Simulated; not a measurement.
## Run report: C16H7N, molecular dynamics (part 1 of 5)

The run: molecular dynamics of C16H7N (slab, 24 atoms in the cell). Method and program: DFT PBE, scalar-relativistic, plane waves, PAW, PAW set soft_1, no spin polarisation.

The input holds or restrains some coordinates. It belongs to a series of runs on one base structure; here: dynamics from the last frame of the run before. Figures and captions count atoms from 1; the log counts them from 0 in places.

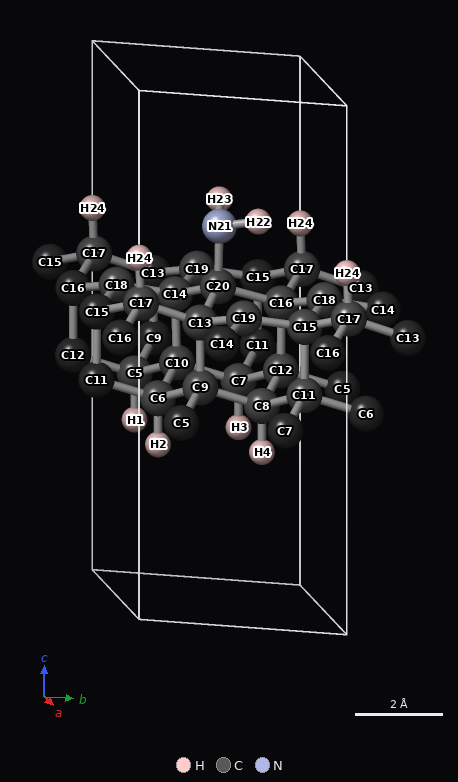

The structure as given in the input (ball-and-stick view of the cell of the calculation, with the vacuum cut short, seen slightly off an axis; neighbours outside the cell are drawn fainter; atoms are numbered from 1 in the order of the input).

**Summary**

```tsv
quantity	value
outcome	finished
mean temperature over the second half	497 K
trajectory	160 steps, 80 fs
ensemble	nvt_nose_hoover
temperature in the input	600.0 K
time step	0.5 fs
electrons treated	76
potential energy (free energy of the electrons) (last step)	−4505.1449 eV
Fermi energy (last step)	1.588 eV
largest force (length of the vector) (last step), held atoms and coordinates included	3.805 eV/Å
hardware	1 thread of Arm Neoverse V1, 24 GiB of memory available, shared host
wall time	16 min
peak memory	0.64 GiB
```

**Remarks**

The input asks for low accuracy. So short a trajectory is not equilibrated.

**The input**
```yaml
accuracy: low
crystal:
  lattice:
    - [5.048742, 0.0, 0.0]
    - [2.524371, 4.372339, 0.0]
    - [0.0, 0.0, 16.676426]
  atoms:
    - { symbol: H, position: [0.1666667, 0.1666667, 0.0599649] }
    - { symbol: H, position: [0.6666667, 0.1666667, 0.0599649] }
    - { symbol: H, position: [0.1666667, 0.6666667, 0.0599649] }
    - { symbol: H, position: [0.6666667, 0.6666667, 0.0599649] }
    - { symbol: C, position: [0.1666667, 0.1666667, 0.1259263] }
    - { symbol: C, position: [0.6666667, 0.1666667, 0.1259263] }
    - { symbol: C, position: [0.1666667, 0.6666667, 0.1259263] }
    - { symbol: C, position: [0.6666667, 0.6666667, 0.1259263] }
    - { symbol: C, position: [-0.1666667, 0.3333333, 0.1568253] }
    - { symbol: C, position: [0.3333333, 0.3333333, 0.1568253] }
    - { symbol: C, position: [-0.1666667, 0.8333333, 0.1568253] }
    - { symbol: C, position: [0.3333333, 0.8333333, 0.1568253] }
    - { symbol: C, position: [-0.1625583, 0.3303226, 0.24963017] }
    - { symbol: C, position: [0.34131038, 0.32170582, 0.25487219] }
    - { symbol: C, position: [-0.16555828, 0.83488917, 0.25436576] }
    - { symbol: C, position: [0.33409921, 0.83406024, 0.25247242] }
    - { symbol: C, position: [-0.00097618, 0.00998513, 0.28175617] }
    - { symbol: C, position: [0.50735014, 0.00358901, 0.27315956] }
    - { symbol: C, position: [0.00913588, 0.50296221, 0.27164206] }
    - { symbol: C, position: [0.52042554, 0.48838283, 0.28233166] }
    - { symbol: "N", position: [0.54491144, 0.48989238, 0.37000135] }
    - { symbol: H, position: [0.56997513, 0.67094695, 0.38230183] }
    - { symbol: H, position: [0.34902297, 0.53293409, 0.39539977] }
    - { symbol: H, position: [1.01623004, -0.00265376, 0.34769176] }
basis:
  ecutwfc: 420.0
kpoints:
  mp_grid: { grid: [3, 3, 1] }
hamiltonian:
  xc: pbe
  pseudopotentials: { kind: paw, paw: { folder: soft_1 } }
scf:
  occupations: { method: fermi_dirac, width: 0.02 }
  lower_state_search: "off"
md:
  timestep: 0.5
  n_steps: 160
  ensemble: nvt_nose_hoover
  temperature: 600.0
  initial_velocities: maxwell_boltzmann
  seed: 486583
  nose_hoover: { tau: 50.0, chain_length: 3 }
  constraints: [{ sites: [0, 1, 2, 3, 4, 5, 6, 7, 8, 9, 10, 11] }]
```

Run as:
```bash
dft run input.yaml --threads 1 --pin off --max-ram 3072MiB --backend cpu --events-out ev --progress --plain --runs-dir out
```

**What the program printed**
```
Warning: md: disabling space-group detection — thermal motion breaks the input geometry's symmetry, so no spatial operation reduces the k-mesh or symmetrises the density; time reversal is kept, so that k and −k are solved as one point where they differ and the mesh holds both, and exact exchange and, on two spinor components, a DFT+U term hold to it where the run has them: on two components no moment then forms, and a state that bears one, which a typed moment (crystal.atoms[].spin; refused beside efield: under a hybrid functional) reaches, can lie lower, under hf by electronvolts; crystal.symmetry.detect: false (a key that needs symmetry detection or time reversal refuses this as the deck is read) with time_reversal: false beside it drops time reversal too
Engine: dft, aarch64-unknown-linux-gnu
Pseudopotentials: kind: paw
Pseudopotential: H, paw, valence charge 1, recommended cutoff 420 eV (normal), [file]
Pseudopotential: C, paw, valence charge 4, recommended cutoff 420 eV (normal), [file]
Pseudopotential: N, paw, valence charge 5, recommended cutoff 420 eV (normal), [file]
Functional definition: PBE
  parameter kappa = 0.804
  parameter beta = 0.06672455060314922
  exchange = pbe_x(kappa = kappa, mu = beta*pi^2/3)
  correlation = pbe_c(beta = beta)
Crystal: 24 atoms, lattice volume = 368.129 Å³
Basis set: ecut = 420 eV, 7249 PW (Γ), exchange–correlation on 72×72×240 points (8 copies of the dense FFT grid, shifted against one another)
Bands: 62, of which v1, the nominal top of the filled ones, is band 38 counted from 1 (37 counted from 0)
Symmetry: 1 space group operations
k-points: 5 of 9 (time reversal used)
Non-local potential: H, projectors of the file, l = 0: 2, l = 1: 1
Non-local potential: C, projectors of the file, l = 0: 2, l = 1: 2, l = 2: 1
Non-local potential: N, projectors of the file, l = 0: 2, l = 1: 2, l = 2: 1
PAW form: soft (Blöchl's): semilocal exchange-correlation on the pseudo side does not see the compensation charge
PAW one-centre angular grid: H, 110 points (default); XC on 64 Gauss nodes
PAW one-centre angular grid: C, 110 points (default); XC on 64 Gauss nodes
PAW one-centre angular grid: N, 110 points (default); XC on 64 Gauss nodes
Initial density: superposition of atomic densities (neutral atoms: chi_scale 0, normalization atom)
Initial wavefunctions: pseudopotential atomic-orbital guess
Functional: x = pbe(κ = 0.804, μ = 0.2195149727645171), c = pbe(β = 0.06672455060314922)
SCF iter   1: F=—  HF=-4515.277264 eV  |F-HF|=—  |Δ(HF+E_count)|=         —  Δρ=8.80e-2  dr2=2.78e1  ethr=3.10e-3  ⟨swp⟩=7.8  Hψ=1602  notcnv=0  defer=64
preconditioner: auto → Resta (q_TF=auto, 2.097 Å⁻¹)  ε∞=2.0  [insulator: Δε(μ)=0.402 eV  Ē_g=16.922 eV  σ=0.020 eV  W_gap=1.00  n_scr=64 (ndim 8)  ℏωp=16.9 eV  f_vac=0.538  D(μ)=0.00/eV (n_scr^D=0)  ε∞_Penn≈2.0  vacuum switching on, ρ_ref=2.1e-2 e/Å³]
SCF iter   2: F=—  HF=-4507.171388 eV  |F-HF|=—  |Δ(HF+E_count)|=    8.11e0  Δρ=4.80e-2  dr2=8.18e0  ethr=3.10e-3  ⟨swp⟩=4.8  Hψ=765  notcnv=0  defer=80
SCF iter   3: F=—  HF=-4508.408474 eV  |F-HF|=—  |Δ(HF+E_count)|=    1.24e0  Δρ=4.83e-2  dr2=1.33e1  ethr=3.10e-3  ⟨swp⟩=3.6  Hψ=608  notcnv=0  defer=86
SCF iter   4: F=—  HF=-4505.775616 eV  |F-HF|=—  |Δ(HF+E_count)|=    2.63e0  Δρ=1.72e-2  dr2=1.59e0  ethr=3.10e-3  ⟨swp⟩=3.0  Hψ=496  notcnv=0  defer=94
SCF iter   5: F=—  HF=-4505.824835 eV  |F-HF|=—  |Δ(HF+E_count)|=   4.92e-2  Δρ=1.77e-2  dr2=2.01e0  ethr=2.10e-3  ⟨swp⟩=2.6  Hψ=451  notcnv=0  defer=94
SCF iter   6: F=—  HF=-4505.683051 eV  |F-HF|=—  |Δ(HF+E_count)|=   1.42e-1  Δρ=7.78e-3  dr2=3.66e-1  ethr=2.10e-3  ⟨swp⟩=2.2  Hψ=289  notcnv=0  defer=88
SCF iter   7: F=—  HF=-4505.657612 eV  |F-HF|=—  |Δ(HF+E_count)|=   2.54e-2  Δρ=7.62e-4  dr2=2.10e-3  ethr=4.81e-4  ⟨swp⟩=2.2  Hψ=260  notcnv=0  defer=88
SCF iter   8: F=—  HF=-4505.659093 eV  |F-HF|=—  |Δ(HF+E_count)|=   1.48e-3  Δρ=8.51e-4  dr2=4.15e-3  ethr=2.76e-6  ⟨swp⟩=3.0  Hψ=665  notcnv=0  defer=88
SCF iter   9: F=—  HF=-4505.658898 eV  |F-HF|=—  |Δ(HF+E_count)|=   1.96e-4  Δρ=2.76e-4  dr2=4.53e-4  ethr=2.76e-6  ⟨swp⟩=2.8  Hψ=340  notcnv=0  defer=88
SCF iter  10: F=—  HF=-4505.658887 eV  |F-HF|=—  |Δ(HF+E_count)|=   1.11e-5  Δρ=5.47e-5  dr2=1.48e-5  ethr=5.96e-7  ⟨swp⟩=1.4  Hψ=228  notcnv=0  defer=88
SCF iter  11: F=—  HF=-4505.658777 eV  |F-HF|=—  |Δ(HF+E_count)|=   1.10e-4  Δρ=7.19e-5  dr2=2.97e-5  ethr=1.95e-8  ⟨swp⟩=2.0  Hψ=382  notcnv=0  defer=88
SCF iter  12: F=—  HF=-4505.658776 eV  |F-HF|=—  |Δ(HF+E_count)|=   1.05e-6  Δρ=3.63e-5  dr2=7.72e-6  ethr=1.95e-8  ⟨swp⟩=1.0  Hψ=222  notcnv=0  defer=88
SCF iter  13: F=—  HF=-4505.658775 eV  |F-HF|=—  |Δ(HF+E_count)|=   3.73e-7  Δρ=5.65e-6  dr2=1.74e-7  ethr=1.02e-8  ⟨swp⟩=1.2  Hψ=223  notcnv=0  defer=88
SCF iter  14: F=-4505.658775 eV  HF=-4505.658775 eV  |F-HF|=4.82e-10  |Δ(HF+E_count)|=   1.66e-8  Δρ=8.38e-7  dr2=2.23e-9  ethr=3.16e-11  ⟨swp⟩=3.2  Hψ=1103  notcnv=0
SCF 1 converged in 14 iterations: F = -4505.658775 eV  dr2 = 2.23e-9
  greatest PAW one-centre occupation: 0.803 electrons in one spin orbital (limit 2), on the N atom at site 20 (counted from 0), in its partial waves of l = 0
md step     0: t =     0.00 fs  T =   600.0 K  F+E_penalty+E_count = -4505.65877517 eV  E_kin = 0.930672 eV  conserved = -4504.72810318 eV  (14 SCF iters)
Initial density: handed on by an earlier stage of this run
Initial wavefunctions: those handed on with the density
iter 1 solved again at ethr=2.41e-5 eV; its pass at ethr=3.10e-3 eV (dr2=1.83e-2 eV) is discarded
SCF iter   1: F=—  HF=-4505.684969 eV  |F-HF|=—  |Δ(HF+E_count)|=         —  Δρ=2.44e-3  dr2=1.61e-2  ethr=2.41e-5  ⟨swp⟩=8.6  Hψ=1814  notcnv=0
preconditioner: auto → LDOS  [insulator: Δε(μ)=0.206 eV  Ē_g=15.271 eV  σ=0.020 eV  W_gap=0.56  n_scr=64 (ndim 8)  ℏωp=16.9 eV  f_vac=0.573  D(μ)=6.59/eV (n_scr^D=38)  ε∞_Penn≈2.2  β→1.0]
SCF iter   2: F=—  HF=-4505.683391 eV  |F-HF|=—  |Δ(HF+E_count)|=   1.58e-3  Δρ=9.91e-4  dr2=4.33e-3  ethr=2.12e-5  ⟨swp⟩=3.0  Hψ=717  notcnv=0
SCF iter   3: F=—  HF=-4505.682874 eV  |F-HF|=—  |Δ(HF+E_count)|=   5.18e-4  Δρ=4.00e-4  dr2=7.20e-4  ethr=5.70e-6  ⟨swp⟩=2.0  Hψ=613  notcnv=0
SCF iter   4: F=—  HF=-4505.682925 eV  |F-HF|=—  |Δ(HF+E_count)|=   5.13e-5  Δρ=1.93e-4  dr2=1.89e-4  ethr=9.47e-7  ⟨swp⟩=2.6  Hψ=544  notcnv=0
SCF iter   5: F=—  HF=-4505.682931 eV  |F-HF|=—  |Δ(HF+E_count)|=   5.99e-6  Δρ=7.35e-5  dr2=2.95e-5  ethr=2.49e-7  ⟨swp⟩=2.2  Hψ=511  notcnv=0
SCF iter   6: F=—  HF=-4505.682911 eV  |F-HF|=—  |Δ(HF+E_count)|=   2.05e-5  Δρ=2.85e-5  dr2=5.25e-6  ethr=3.88e-8  ⟨swp⟩=2.2  Hψ=541  notcnv=0
SCF iter   7: F=—  HF=-4505.682818 eV  |F-HF|=—  |Δ(HF+E_count)|=   9.26e-5  Δρ=1.52e-5  dr2=1.82e-6  ethr=6.91e-9  ⟨swp⟩=2.6  Hψ=459  notcnv=0
SCF iter   8: F=—  HF=-4505.682818 eV  |F-HF|=—  |Δ(HF+E_count)|=   1.46e-7  Δρ=9.55e-6  dr2=6.97e-7  ethr=2.40e-9  ⟨swp⟩=2.6  Hψ=441  notcnv=0
SCF iter   9: F=—  HF=-4505.682818 eV  |F-HF|=—  |Δ(HF+E_count)|=   1.17e-8  Δρ=5.25e-6  dr2=1.79e-7  ethr=9.16e-10  ⟨swp⟩=3.0  Hψ=433  notcnv=0
SCF iter  10: F=-4505.682818 eV  HF=-4505.682818 eV  |F-HF|=1.37e-8  |Δ(HF+E_count)|=   3.52e-8  Δρ=1.89e-6  dr2=1.72e-8  ethr=3.16e-11  ⟨swp⟩=3.2  Hψ=1168  notcnv=0
SCF 2 converged in 10 iterations: F = -4505.682818 eV  dr2 = 1.72e-8
[...]
  greatest PAW one-centre occupation: 0.801 electrons in one spin orbital (limit 2), on the N atom at site 20 (counted from 0), in its partial waves of l = 0
md step     1: t =     0.50 fs  T =   615.5 K  F+E_penalty+E_count = -4505.68281800 eV  E_kin = 0.954681 eV  conserved = -4504.72813625 eV  (10 SCF iters)
[... from here on the SCF iterations and repeated set-up lines of each step are left out, up to the last step ...]
md step     2: t =     1.00 fs  T =   611.6 K  F+E_penalty+E_count = -4505.67618946 eV  E_kin = 0.948688 eV  conserved = -4504.72749626 eV  (10 SCF iters)
md step     3: t =     1.50 fs  T =   593.6 K  F+E_penalty+E_count = -4505.64744727 eV  E_kin = 0.920768 eV  conserved = -4504.72666575 eV  (10 SCF iters)
md step     4: t =     2.00 fs  T =   569.1 K  F+E_penalty+E_count = -4505.60879187 eV  E_kin = 0.882803 eV  conserved = -4504.72597024 eV  (10 SCF iters)
md step     5: t =     2.50 fs  T =   545.0 K  F+E_penalty+E_count = -4505.57090187 eV  E_kin = 0.845359 eV  conserved = -4504.72552785 eV  (4 SCF iters)
md step     6: t =     3.00 fs  T =   525.7 K  F+E_penalty+E_count = -4505.54078034 eV  E_kin = 0.815445 eV  conserved = -4504.72533883 eV  (4 SCF iters)
md step     7: t =     3.50 fs  T =   513.3 K  F+E_penalty+E_count = -4505.52148916 eV  E_kin = 0.796160 eV  conserved = -4504.72537094 eV  (3 SCF iters)
md step     8: t =     4.00 fs  T =   507.4 K  F+E_penalty+E_count = -4505.51253511 eV  E_kin = 0.787041 eV  conserved = -4504.72559568 eV  (5 SCF iters)
md step     9: t =     4.50 fs  T =   505.8 K  F+E_penalty+E_count = -4505.51033652 eV  E_kin = 0.784532 eV  conserved = -4504.72598940 eV  (4 SCF iters)
md step    10: t =     5.00 fs  T =   504.5 K  F+E_penalty+E_count = -4505.50870436 eV  E_kin = 0.782483 eV  conserved = -4504.72651481 eV  (9 SCF iters)
md step    11: t =     5.50 fs  T =   498.3 K  F+E_penalty+E_count = -4505.49961746 eV  E_kin = 0.772967 eV  conserved = -4504.72707626 eV  (4 SCF iters)
md step    12: t =     6.00 fs  T =   482.3 K  F+E_penalty+E_count = -4505.47495146 eV  E_kin = 0.748071 eV  conserved = -4504.72746180 eV  (3 SCF iters)
md step    13: t =     6.50 fs  T =   453.4 K  F+E_penalty+E_count = -4505.42989875 eV  E_kin = 0.703305 eV  conserved = -4504.72735209 eV  (4 SCF iters)
md step    14: t =     7.00 fs  T =   414.0 K  F+E_penalty+E_count = -4505.36770642 eV  E_kin = 0.642152 eV  conserved = -4504.72651011 eV  (4 SCF iters)
md step    15: t =     7.50 fs  T =   373.1 K  F+E_penalty+E_count = -4505.30264983 eV  E_kin = 0.578674 eV  conserved = -4504.72514964 eV  (6 SCF iters)
md step    16: t =     8.00 fs  T =   343.9 K  F+E_penalty+E_count = -4505.25610061 eV  E_kin = 0.533433 eV  conserved = -4504.72408114 eV  (4 SCF iters)
md step    17: t =     8.50 fs  T =   336.5 K  F+E_penalty+E_count = -4505.24436378 eV  E_kin = 0.521926 eV  conserved = -4504.72412398 eV  (3 SCF iters)
md step    18: t =     9.00 fs  T =   350.6 K  F+E_penalty+E_count = -4505.26698890 eV  E_kin = 0.543778 eV  conserved = -4504.72522060 eV  (4 SCF iters)
md step    19: t =     9.50 fs  T =   376.2 K  F+E_penalty+E_count = -4505.30761472 eV  E_kin = 0.583546 eV  conserved = -4504.72646799 eV  (5 SCF iters)
md step    20: t =    10.00 fs  T =   401.4 K  F+E_penalty+E_count = -4505.34685049 eV  E_kin = 0.622636 eV  conserved = -4504.72707555 eV  (10 SCF iters)
md step    21: t =    10.50 fs  T =   419.4 K  F+E_penalty+E_count = -4505.37408073 eV  E_kin = 0.650497 eV  conserved = -4504.72697531 eV  (4 SCF iters)
md step    22: t =    11.00 fs  T =   429.8 K  F+E_penalty+E_count = -4505.38920648 eV  E_kin = 0.666611 eV  conserved = -4504.72657789 eV  (4 SCF iters)
md step    23: t =    11.50 fs  T =   435.5 K  F+E_penalty+E_count = -4505.39715034 eV  E_kin = 0.675526 eV  conserved = -4504.72624690 eV  (4 SCF iters)
md step    24: t =    12.00 fs  T =   439.5 K  F+E_penalty+E_count = -4505.40251723 eV  E_kin = 0.681769 eV  conserved = -4504.72605797 eV  (4 SCF iters)
md step    25: t =    12.50 fs  T =   443.7 K  F+E_penalty+E_count = -4505.40815335 eV  E_kin = 0.688287 eV  conserved = -4504.72590784 eV  (4 SCF iters)
md step    26: t =    13.00 fs  T =   449.6 K  F+E_penalty+E_count = -4505.41635983 eV  E_kin = 0.697457 eV  conserved = -4504.72572260 eV  (5 SCF iters)
md step    27: t =    13.50 fs  T =   459.0 K  F+E_penalty+E_count = -4505.42983193 eV  E_kin = 0.711924 eV  conserved = -4504.72555667 eV  (5 SCF iters)
md step    28: t =    14.00 fs  T =   473.1 K  F+E_penalty+E_count = -4505.45082520 eV  E_kin = 0.733810 eV  conserved = -4504.72555003 eV  (4 SCF iters)
md step    29: t =    14.50 fs  T =   491.8 K  F+E_penalty+E_count = -4505.47911987 eV  E_kin = 0.762786 eV  conserved = -4504.72581994 eV  (5 SCF iters)
md step    30: t =    15.00 fs  T =   512.2 K  F+E_penalty+E_count = -4505.51034529 eV  E_kin = 0.794480 eV  conserved = -4504.72637269 eV  (9 SCF iters)
md step    31: t =    15.50 fs  T =   529.0 K  F+E_penalty+E_count = -4505.53601792 eV  E_kin = 0.820547 eV  conserved = -4504.72706391 eV  (5 SCF iters)
md step    32: t =    16.00 fs  T =   535.8 K  F+E_penalty+E_count = -4505.54589743 eV  E_kin = 0.831015 eV  conserved = -4504.72760961 eV  (5 SCF iters)
md step    33: t =    16.50 fs  T =   527.8 K  F+E_penalty+E_count = -4505.53241485 eV  E_kin = 0.818625 eV  conserved = -4504.72767075 eV  (4 SCF iters)
md step    34: t =    17.00 fs  T =   505.2 K  F+E_penalty+E_count = -4505.49571886 eV  E_kin = 0.783689 eV  conserved = -4504.72705562 eV  (5 SCF iters)
md step    35: t =    17.50 fs  T =   474.7 K  F+E_penalty+E_count = -4505.44614345 eV  E_kin = 0.736291 eV  conserved = -4504.72599099 eV  (4 SCF iters)
md step    36: t =    18.00 fs  T =   446.4 K  F+E_penalty+E_count = -4505.40035290 eV  E_kin = 0.692429 eV  conserved = -4504.72514186 eV  (3 SCF iters)
md step    37: t =    18.50 fs  T =   428.5 K  F+E_penalty+E_count = -4505.37146662 eV  E_kin = 0.664664 eV  conserved = -4504.72508469 eV  (3 SCF iters)
md step    38: t =    19.00 fs  T =   421.9 K  F+E_penalty+E_count = -4505.36077593 eV  E_kin = 0.654435 eV  conserved = -4504.72569867 eV  (4 SCF iters)
md step    39: t =    19.50 fs  T =   421.3 K  F+E_penalty+E_count = -4505.35937535 eV  E_kin = 0.653532 eV  conserved = -4504.72631030 eV  (4 SCF iters)
md step    40: t =    20.00 fs  T =   420.9 K  F+E_penalty+E_count = -4505.35769007 eV  E_kin = 0.652867 eV  conserved = -4504.72644012 eV  (8 SCF iters)
```
